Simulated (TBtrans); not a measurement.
# Conductance against thickness: layers of LiF(001) between Al(100) leads

Runs of layers of LiF(001) between Al(100) leads, by PBE in SIESTA and TBtrans, DZP basis; each point is a run of its own. Both spins are treated alike. The vertical scale is logarithmic.

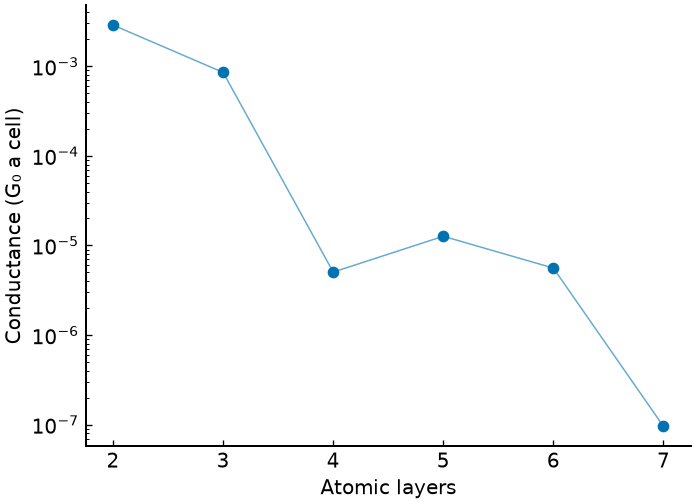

With two layers the conductance is 0.00288 G₀ a cell, with seven it is 9.55 × 10⁻⁸.

Values given without a source come from calculations.

Measured cost of this study's runs, whether or not they are used above (TBtrans, transmission, PBE, k-mesh 10×10×2, basis DZP, transverse mesh 18×18), all on 4 MPI ranks of Arm Neoverse V1, shared host:

| formula | atoms | wall time |
| --- | --- | --- |
| LiAl6F | 16 | 47 s |
| Li3Al13F3 | 19 | 50 s |
| LiAl3F | 20 | 50 s |
| Li5Al13F5 | 23 | 52 s |
| LiAl2F | 24 | 52 s |
| Li7Al13F7 | 27 | 56 s |

Each time is that of one step. Some steps read the files of earlier runs, which need not all be listed here.
